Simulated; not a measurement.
# Layer-resolved density of states of F/Ru(0001)

The density of states of F/Ru(0001), projected onto the atoms of each layer (PBE, 6 × 6 k-points in the plane). Symbols along the top name the layers, the dashed line is the Fermi level. The brightest or darkest 1 % of values share one colour.

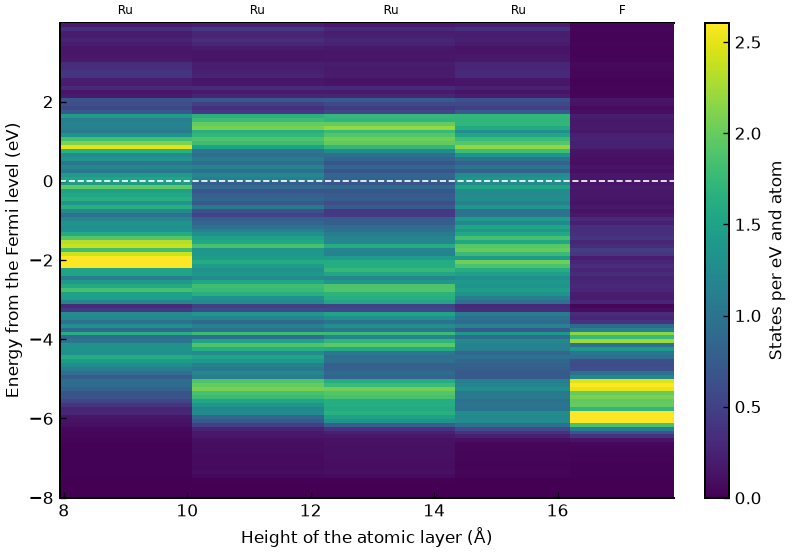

The filled F states in this window gather around −5.7 eV: 55 % of them lie within 0.75 eV of it. Within 1 eV of the Fermi level the Ru layer at 9.0 Å has the most states, 1.47 per eV and atom, and the F layer at 17.0 Å the fewest, 0.16. There is one F atom to 12.6 Å² of surface. F sits on the upper face alone, in fcc hollows; whether it would rather sit elsewhere isn't told here. The lower face is bare.

Values given without a source come from calculations.

Measured cost: 6.3 min on 4 threads of Arm Neoverse V1, shared host (relaxation of atoms and DOS, PBE, Ru8F, 18 atoms, k-mesh 6×6×1, cutoff 420 eV).
